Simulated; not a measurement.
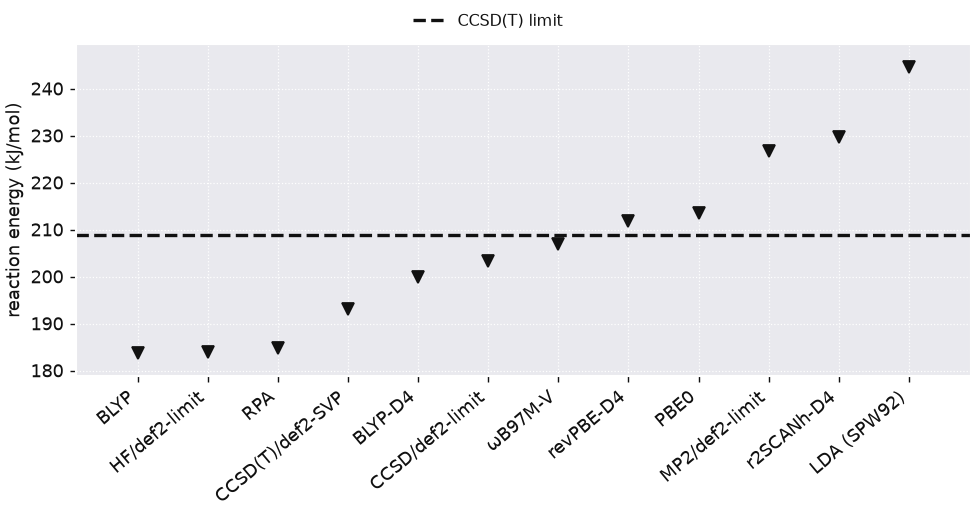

Electronic reaction energy of CH₆FNSi (NC(F)[SiH3]) → CH₄FN (NCF) + SiH₂ ([SiH2]) [singlet] (SMILES in brackets) at several levels (functionals in def2-TZVPP unless a basis is named), isolated molecules at PBE0-D4 triple-zeta geometries, minima by their frequencies, no zero-point or thermal terms. The line is frozen-core CCSD(T) at the basis limit (MP2 extrapolated from triple and quadruple zeta, plus CCSD(T) less MP2 in a smaller set). RPA holds a correlation term that converges slowly with the basis, so part of the distance to the limit is basis error. No dispersion term is added to BLYP and PBE0. The distance of CCSD(T)/def2-SVP to the limit includes basis error. The limit lies 7.8 kJ/mol from CCSD(T)/def2-TZVPP, so the line itself is uncertain by a part of that.

What range do the values span, the line included?

From 183.7 kJ/mol (BLYP) to 244.7 kJ/mol (LDA (SPW92)).

Give the values.

| level | kJ/mol | less CCSD(T) limit |
| --- | --- | --- |
| BLYP | 183.7 | −25.1 |
| HF/def2-limit | 184.0 | −24.8 |
| RPA | 184.9 | −23.9 |
| CCSD(T)/def2-SVP | 193.1 | −15.6 |
| BLYP-D4 | 200.0 | −8.8 |
| CCSD/def2-limit | 203.4 | −5.4 |
| ωB97M-V | 206.9 | −1.9 |
| revPBE-D4 | 211.7 | 3.0 |
| PBE0 | 213.5 | 4.8 |
| MP2/def2-limit | 226.7 | 17.9 |
| r2SCANh-D4 | 229.7 | 20.9 |
| LDA (SPW92) | 244.7 | 35.9 |
| CCSD(T) limit | 208.8 | 0.0 |
